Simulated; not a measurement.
## TiO2 monolayer (1T): phonons and vibrational spectra

How does TiO2 monolayer (1T) vibrate, and is this structure a minimum?

Program: an electronic-structure code. Level of theory: DFT PBE, scalar-relativistic, plane waves, PAW. Results are calculated unless marked as measured.

## 1. The structure

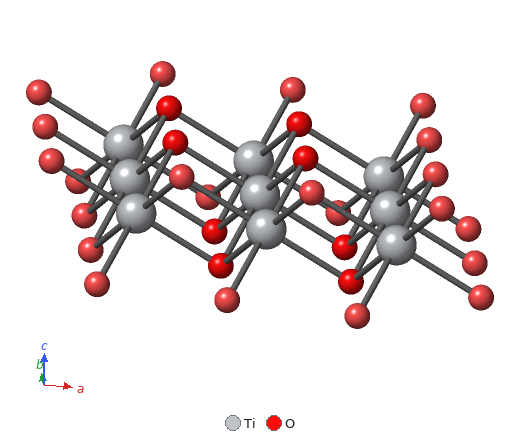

Start, viewed from a free direction; titanium light grey, oxygen red. 2×2×1 cells are drawn. Some periodic images of atoms are drawn too.

The cell holds 3 atoms: 1 Ti and 2 O. Cell: a = 3.020 Å, b = 3.020 Å, c = 20.000 Å, α = 90.0°, β = 90.0°, γ = 120.0°. Vacuum lies along c.

## 2. Coarse relaxation

A rough relaxation comes first, because large forces or stress need no tight tolerances yet.

The program solves this slab on a cell height of its own, 28.3 Å, in place of the one typed.

File input.yaml:

```yaml
crystal:
  lattice:
    - [3.02, 0.0, 0.0]
    - [-1.51, 2.6154, 0.0]
    - [0.0, 0.0, 20.0]
  atoms:
    - { symbol: Ti, position: [0.0, 0.0, 0.5] }
    - { symbol: O, position: [0.333333, 0.666667, 0.55635] }
    - { symbol: O, position: [0.666667, 0.333333, 0.44365] }
  periodic: [true, true, false]
kpoints:
  mp_grid: { grid: [9, 9, 1] }
hamiltonian:
  xc: pbe
scf:
  occupations: { method: gaussian, width: 0.1 }
output:
  forces: true
  stress: true
  eigenvalues: true
relax:
  adjacent_minimum: "off"
  f_tol: 0.05
  max_steps: 80
  cell: { stress_2d_tol: 0.02 }
```

The run is started by

```sh
$ dft run input.yaml --threads 8 --pin off --max-ram 14336MiB --backend cpu --events-out ev --progress --plain --runs-dir out
```

Numbers of over 12 decimals in the logs are rounded to 6 here.

Log:

```text
[...]
F+E_penalty+E_count = -3638.31833785 eV   max|allowed force component| = 4.948e-5 eV/Å   (the final SCF, on the basis selected at the relaxed cell)
  cell:  # Å, volume = 219.0951 Å³
    - [2.989485, 0.0, 0]
    - [-1.494743, 2.588970, 0]
    - [0, 0, 28.308]
  atoms:
    - { symbol: Ti, position: [0, 0, 0.353257] }
    - { symbol: O, position: [0.333333, 0.666667, 0.387339] }
    - { symbol: O, position: [0.666667, 0.333333, 0.319175] }
[key lines of the parts left out:]
SCF converged after 6 iterations
Free energy (F): -3638.318338 eV
Fermi energy:    -6.953372 eV
P = ½ c Tr σ = -0.0045 N/m
```

It took 4.4 s on 8 threads of Arm Neoverse V2, shared host; peak memory 0.57 GiB; 27 s of CPU time.

The steps of the relaxation:

```
step  energy less that of the first step (eV)  largest force component (eV/Å)  volume (Å³)
   1                                   0.0000                          2.8992       223.59
   2                                  -0.4719                          0.0002       230.76
   3                                  -0.5406                          0.0651       221.13
   4                                  -0.5440                          0.0141       219.11
   5                                  -0.5439                          0.0014       219.25
  6*                                  -0.5413                          0.0012       219.25
   7                                  -0.5414                          0.0000       219.10
  8*                                  -0.5413                          0.0000       219.10
```

Relaxation steps marked * repeat the geometry before them on a plane-wave basis chosen anew for their cell, so energy and pressure can jump there.

Forces are held to the 12 operations that the run works with; a distortion that breaks them can't arise in this run.

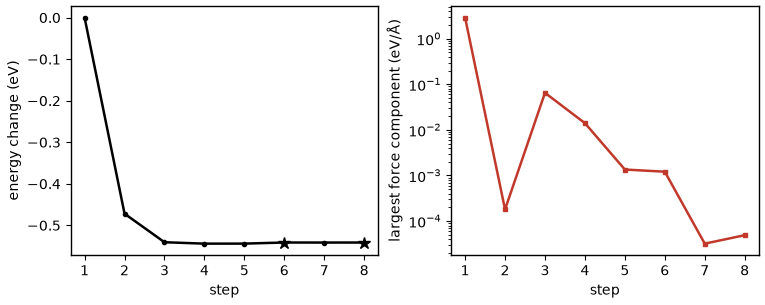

Energy and largest force along the relaxation. Stars mark steps on a basis chosen anew.

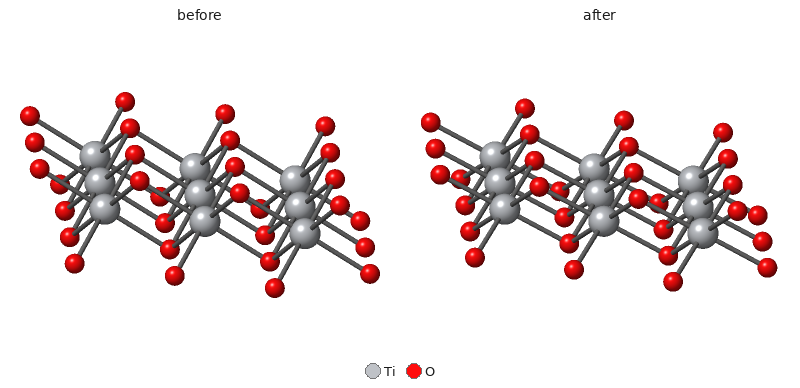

Before and after, at one scale.

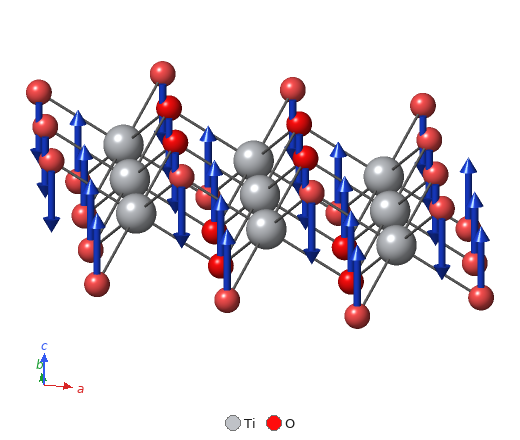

Displacements in the relaxation, exaggerated, measured against the changing cell; the longest in the cell stands for 0.16 Å. 2×2×1 cells are drawn. Some periodic images of atoms are drawn too.

```
cell as run  before  after  change
      a (Å)   3.020  2.989  -1.0 %
      b (Å)   3.020  2.989  -1.0 %
```

The atoms that moved most (Å, along periodic axes as changes of fractional coordinates times the final cell, across vacuum about the mean position):

```csv
atom,dx,dy,dz,length
O3,0.000,0.000,0.162,0.162
O2,0.000,0.000,-0.162,0.162
```

Final coordinates:

```
Ti O
1.0
     2.98949    0.00000    0.00000
    -1.49474    2.58897    0.00000
     0.00000    0.00000   28.30800
Ti O
1 2
Cartesian
  0.0000 0.0000 10.0000
  0.0000 1.7260 10.9648
  1.4947 0.8630 9.0352
```

This step gave:

```
gap on the k-mesh  : 2.753 eV
direct gap on mesh : 2.891 eV
area per atom      : 2.58 Å²
```

The relaxation ends with a largest force component of 4.9e-5 eV/Å.

## 3. Bringing the structure to rest

Harmonic phonons are second derivatives at a point where the forces vanish, and they are wanted at zero stress, so atoms and cell are relaxed first.

File input.yaml:

```yaml
crystal:
  lattice:
    - [2.989485287, 0.0, 0.0]
    - [-1.4947426435, 2.5889702028, 0.0]
    - [0.0, 0.0, 28.308]
  atoms:
    - { symbol: Ti, position: [0.0, 0.0, 0.3532570298] }
    - { symbol: O, position: [0.3333333333, 0.6666666667, 0.3873390908] }
    - { symbol: O, position: [0.6666666667, 0.3333333333, 0.3191749689] }
  periodic: [true, true, false]
kpoints:
  mp_grid: { grid: [9, 9, 1] }
hamiltonian:
  xc: pbe
scf:
  occupations: { method: gaussian, width: 0.02 }
output:
  forces: true
  stress: true
  eigenvalues: true
  write_density: true
  write_potential: true
  elf: true
  volumetric_format: npy
relax:
  adjacent_minimum: "off"
  f_tol: 0.005
  max_steps: 80
  cell: { stress_2d_tol: 0.02 }
```

Log:

```text
[...]
Crystal: 3 atoms, lattice volume = 219.095 Å³
Basis set: ecut = 420 eV, 4187 PW (Γ), exchange–correlation on 40×40×384 points (8 copies of the dense FFT grid, shifted against one another)
Bands: 16, of which v1, the nominal top of the filled ones, is band 12 counted from 1 (11 counted from 0)
Symmetry: 12 space group operations
[...]
k-points: 12 of 81
[...]
SCF iter   1: F=—  HF=-3638.318336 eV  |F-HF|=—  |Δ(HF+E_count)|=         —  Δρ=2.17e-3  dr2=3.95e-3  ethr=1.77e-3  ⟨swp⟩=10.9  Hψ=1527  notcnv=0
[...]
SCF iter   8: F=-3638.318338 eV  HF=-3638.318338 eV  |F-HF|=4.52e-9  |Δ(HF+E_count)|=   5.29e-8  Δρ=2.27e-6  dr2=7.65e-9  ethr=1.82e-10  ⟨swp⟩=9.8  Hψ=1487  notcnv=0
SCF 1 converged in 8 iterations: F = -3638.318338 eV  dr2 = 7.65e-9
[...]
relax step   1: F+E_penalty+E_count = -3638.31833784 eV  Δ(F+E_penalty+E_count) = +0.000e0 eV  max|allowed force component| = 4.803e-5 eV/Å  Δτ_max = 0.0000 Å  P = -0.004 N/m  Ω = 219.095 Å³  fix = [c, alpha, beta]  reactions: c -0.000 N/m  (8 SCF iters, dr2 threshold 1.00e-7 eV, accepted)
[...]
SCF iter   5: F=-3638.318338 eV  HF=-3638.318338 eV  |F-HF|=3.82e-11  |Δ(HF+E_count)|=  3.68e-11  Δρ=6.50e-8  dr2=2.75e-12  ethr=1.00e-12  ⟨swp⟩=9.8  Hψ=1460  notcnv=0
SCF 2 converged in 5 iterations: F = -3638.318338 eV  dr2 = 2.75e-12
relax step   2: F+E_penalty+E_count = -3638.31833785 eV  Δ(F+E_penalty+E_count) = -4.339e-9 eV  max|allowed force component| = 5.041e-5 eV/Å  Δτ_max = 0.0000 Å  P = -0.004 N/m  Ω = 219.095 Å³  fix = [c, alpha, beta]  reactions: c -0.000 N/m  stress off target by 4.46e-3 N/m on what of the cell is left free  SCF on the basis re-selected at this cell (its energy is not comparable with the rows above)  (5 SCF iters)
basis re-selected at this cell: Δ(F+E_penalty+E_count) = -4.339e-9 eV, ΔP = -0.000 N/m vs the last step (what re-selecting the basis moved, of the pressure what is left beyond the Pulay correction that the steps carried, after the strain that the cell walked since its last selection, with what the two solves' SCF thresholds leave and, on support functions, any second-order correction that the steps lacked; it is no m [...]
WARN: The output density's exchange-correlation potential varies sharply where the density is thin. Do not read a vacuum level from v_tot or v_xc, or from such a field of the output density. On a cell that repeats whose density bears no net charge and no dipole along the vacuum's axis use v_es (v_loc + v_h of the components); under efield.dipole_correction with no amplitude use v_es + v_field, which holds any externa [...]
SCF converged after 5 iterations
Free energy (F): -3638.318338 eV
[...]
Internal energy: -3638.318338 eV  (E = F + TS)
E sigma→0 (E₀):  -3638.318338 eV
Fermi energy:    -6.956497 eV
[...]
--- Forces (eV/Å), atoms counted from 1 ---
  atom   1  Ti     0.00000000     0.00000000     0.00000000
  atom   2  O      0.00000000    -0.00000000     0.00005041
  atom   3  O      0.00000000     0.00000000    -0.00005041
  max |Σ_I F_I| component: 9.25e-18 eV/Å
--- 2D stress c σ (N/m, compression-positive) ---
       -0.004461       0.000000       0.000000
       -0.000000      -0.004461      -0.000000
        0.000000       0.000000       0.000000
  P = ½ c Tr σ = -0.0045 N/m
--- Band table (eV; the first three rows and the last of 12) ---
  k-point 0: bands = [... 8 lower, -11.9081, -8.9349, -8.4710, -8.4710, -5.5804, -5.5804, -3.8742, -1.3976]
  k-point 1: bands = [... 8 lower, -11.7544, -9.0824, -8.7283, -8.6712, -5.4230, -5.3035, -3.9238, -1.7965]
  k-point 2: bands = [... 8 lower, -11.3506, -10.1360, -9.1899, -8.3489, -5.2226, -4.8249, -4.0953, -2.3106]
  k-point 11: bands = [... 8 lower, -11.0599, -9.7208, -9.7208, -9.3595, -5.3715, -4.3058, -4.3058, -2.0045]
--- Relaxed structure (1 steps of the walk, 1 accepted, 1 SCFs on fresh bases) ---
[...]
cell:  # Å, volume = 219.0951 Å³
    - [2.989485, 0.0, 0.0]
    - [-1.494743, 2.588970, 0.0]
    - [0.0, 0.0, 28.308]
  atoms:
    - { symbol: Ti, position: [0.0, 0.0, 0.353257] }
    - { symbol: O, position: [0.333333, 0.666667, 0.387339] }
    - { symbol: O, position: [0.666667, 0.333333, 0.319175] }
```

It took 1.3 s on 8 threads; peak memory 0.56 GiB; 7.7 s of CPU time.

Little changed from the start: no atom moved by 0.005 Å and no cell edge by 0.1 %.

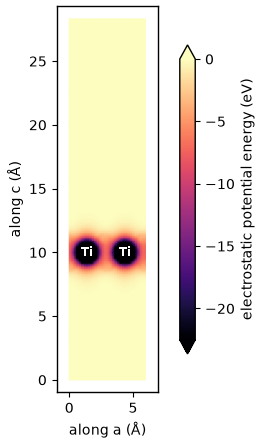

Electrostatic potential energy in the ac plane at fractional y = 0.000, with atoms of Ti within 0.2 Å of it. With pseudopotentials it is smooth inside the atoms' cores, unlike the true potential. The map starts off the cell's origin, so that atoms lie inside it.

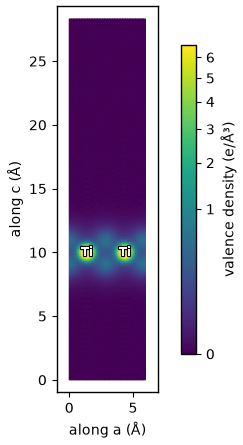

Valence density in the ac plane at fractional y = 0.000, with atoms of Ti within 0.2 Å of it. It is the smooth field of the valence electrons, not physical close to the nuclei. The map starts off the cell's origin, so that atoms lie inside it. The colour scale is stretched toward low values.

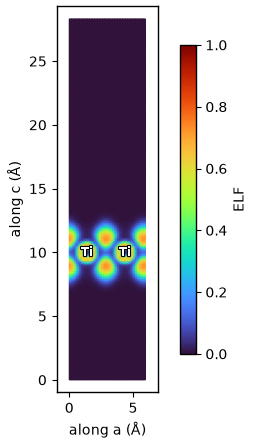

ELF in the ac plane at fractional y = 0.000, with atoms of Ti within 0.2 Å of it. It is the smooth field of the valence electrons, not physical close to the nuclei. The map starts off the cell's origin, so that atoms lie inside it.

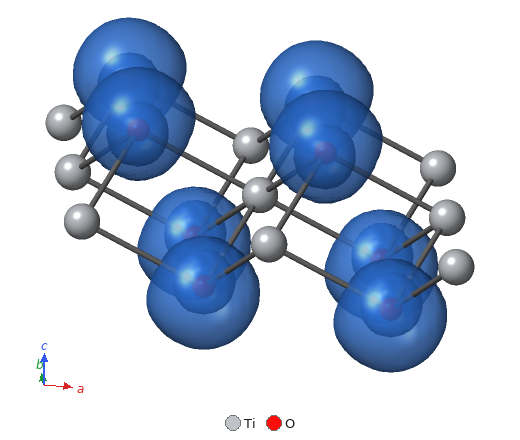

Surface of ELF = 0.77. 2×2×1 cells are drawn.

## 4. Relaxing to small forces for the phonons

Phonons need a cell at rest on their own settings, so the relaxation is repeated with tight tolerances on forces and stress, using the mesh and the filling of the phonon run that follows.

input.yaml, the sections that differ from step 3:

```yaml
kpoints:
  mp_grid: { grid: [12, 12, 1] }
scf:
  occupations: { method: fixed }
relax:
  adjacent_minimum: "off"
  f_tol: 0.001
  max_steps: 60
  cell: { stress_2d_tol: 0.002 }
# crystal, hamiltonian, output: as in step 3
```

Log:

```text
[...]
Crystal: 3 atoms, lattice volume = 219.095 Å³
Basis set: ecut = 420 eV, 4187 PW (Γ), exchange–correlation on 40×40×384 points (8 copies of the dense FFT grid, shifted against one another)
Bands: 16, of which v1, the nominal top of the filled ones, is band 12 counted from 1 (11 counted from 0)
Symmetry: 12 space group operations
[...]
k-points: 19 of 144
[...]
k-point 18: bands = [... 8 lower, -11.0600, -9.7211, -9.7211, -9.3598, -5.3714, -4.3059, -4.3059, -2.0043]
--- Relaxed structure (2 steps of the walk, 2 accepted, 1 SCFs on fresh bases) ---
[...]
cell:  # Å, volume = 219.0854 Å³
    - [2.989419, 0.0, 0]
    - [-1.494710, 2.588913, 0]
    - [0, 0, 28.308]
  atoms:
    - { symbol: Ti, position: [0, 0.0, 0.353257] }
    - { symbol: O, position: [0.333333, 0.666667, 0.387341] }
    - { symbol: O, position: [0.666667, 0.333333, 0.319173] }
[key lines of the parts left out:]
SCF converged after 9 iterations
Free energy (F): -3638.318387 eV
Fermi energy:    -8.307677 eV
P = ½ c Tr σ = -0.0014 N/m
```

Wall time 2.3 s (8 threads); peak memory 0.61 GiB; 15 s of CPU time.

Little changed from the start: no atom moved by 0.005 Å and no cell edge by 0.1 %.

This step gave:

```
gap on the k-mesh : 2.727 eV
```

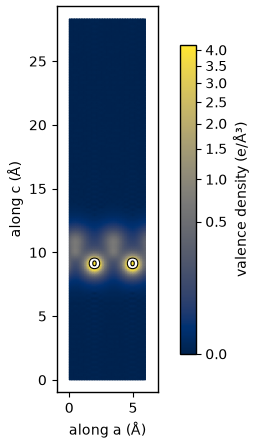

Valence density in the ac plane at fractional y = 0.333, with atoms of O within 0.2 Å of it. It is the smooth field of the valence electrons, not physical close to the nuclei. The colour scale is stretched toward low values.

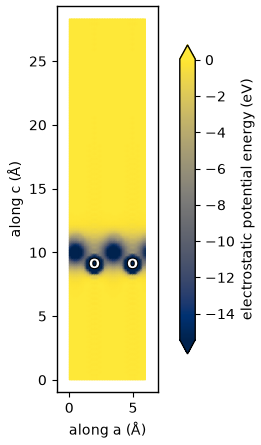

Electrostatic potential energy in the ac plane at fractional y = 0.333, with atoms of O within 0.2 Å of it. With pseudopotentials it is smooth inside the atoms' cores, unlike the true potential.

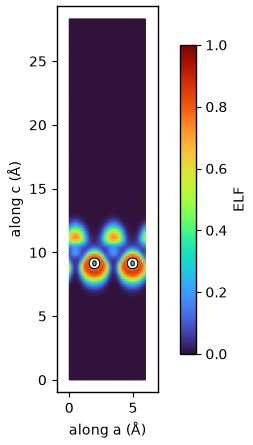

ELF in the ac plane at fractional y = 0.333, with atoms of O within 0.2 Å of it. It is the smooth field of the valence electrons, not physical close to the nuclei.

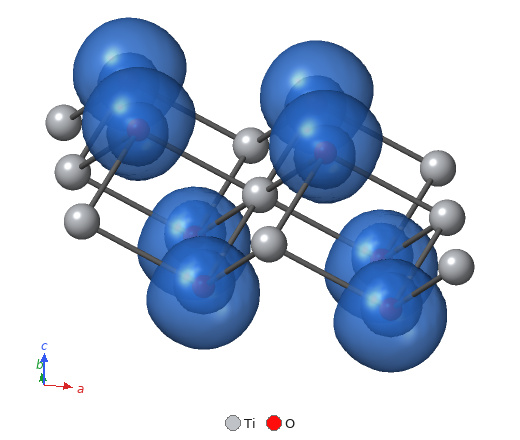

Surface of ELF = 0.77. 2×2×1 cells are drawn.

The largest force component left is 0.25 meV/Å, within the tolerances set.

(Continued in part 2 of 3.)

[Logs are printed without paths, hosts, clocks, repeated set-up lines and the standing remarks that a program may print on its own settings, such as how far it seeks lower states.]

[Hosts, paths, dates, database ids (printed as entryN), source tags and the programs' standing remarks are cut or masked in the printed files.]
